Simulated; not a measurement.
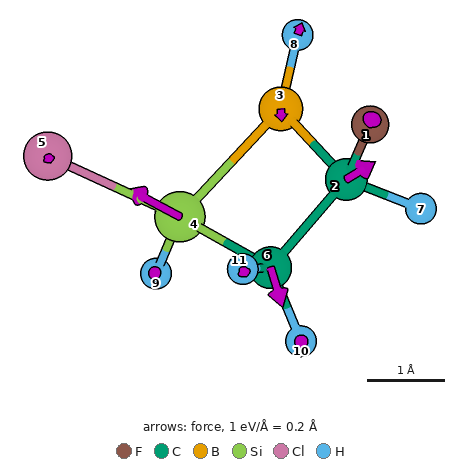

Starting geometry of C2H5BClFSi with the computed forces as purple arrows. The picture is a ball-and-stick view, seen from a free direction.

The run prepares the start of a later molecular dynamics calculation, from a guessed geometry.

Level of theory: RKS PBE/STO-3G.

Input
```yaml
crystal:
  periodic: [false, false, false]
  atoms:
    - { symbol: F, position_ang: [0.6144, -1.749, -1.2551] }
    - { symbol: C, position_ang: [0.7682, -0.8167, -0.2285] }
    - { symbol: B, position_ang: [-0.4084, -0.9886, 0.8868] }
    - { symbol: Si, position_ang: [-0.7891, 0.8639, 0.4817] }
    - { symbol: Cl, position_ang: [-2.7085, 0.9586, -0.5114] }
    - { symbol: C, position_ang: [0.5282, 0.6339, -0.6751] }
    - { symbol: H, position_ang: [1.8123, -0.9435, 0.2117] }
    - { symbol: H, position_ang: [-0.7103, -1.8276, 1.6182] }
    - { symbol: H, position_ang: [-0.6194, 1.8329, 1.6124] }
    - { symbol: H, position_ang: [1.3846, 1.2868, -0.4076] }
    - { symbol: H, position_ang: [0.1934, 0.6924, -1.7125] }
basis:
  gaussian: { orbitals: STO-3G }
hamiltonian:
  xc: pbe
relax:
  f_tol: 0.02
  max_steps: 40
```

Command:
```bash
dft run input.yaml --threads 1 --pin off --max-ram 2048MiB --backend cpu --events-out ev --progress --plain --runs-dir out
```

**What follows when this structure is relaxed?**

It isn't relaxed: the largest force vector, on Si4, is 4.85 eV/Å. The final displacements have little in common with the starting forces (cosine between the two patterns 0.08). The atom that moves furthest after the best rigid fit is F1 (0.87 Å). Largest moves by element: F 0.87 Å, H 0.78 Å, Cl 0.77 Å, C 0.20 Å, B 0.18 Å, Si 0.13 Å. Near-neighbour distances that change, for instance: Si4–C6 1.768 → 1.902 Å, C2–C6 1.537 → 1.622 Å, Si4–Cl5 2.163 → 2.116 Å, Si4–H9 1.499 → 1.463 Å. Among the angles between lasting bonds that change: B3–Si4–Cl5 108.2° → 120.4°, F1–C2–B3 110.7° → 121.5°, Si4–C6–H10 109.9° → 119.9°. Among other motions, torsion angles change about C2–C6 by about 35°, Si4–C6 by about 25°. Over 18 accepted moves (19 points after the start) the energy falls by 75.2 kJ/mol. Largest force component: 3.8 eV/Å at the start, 0.0082 eV/Å at the end. The line search rejected the trial step at point 14 of the run, counted from 0.

Limits of the set-up: STO-3G is a minimal basis, so the numbers are rough.

The PBE/STO-3G relaxation behind this (11 atoms in its input) took 71 s on one thread of Arm Neoverse V2. The host was shared with other jobs. The program was a development build.
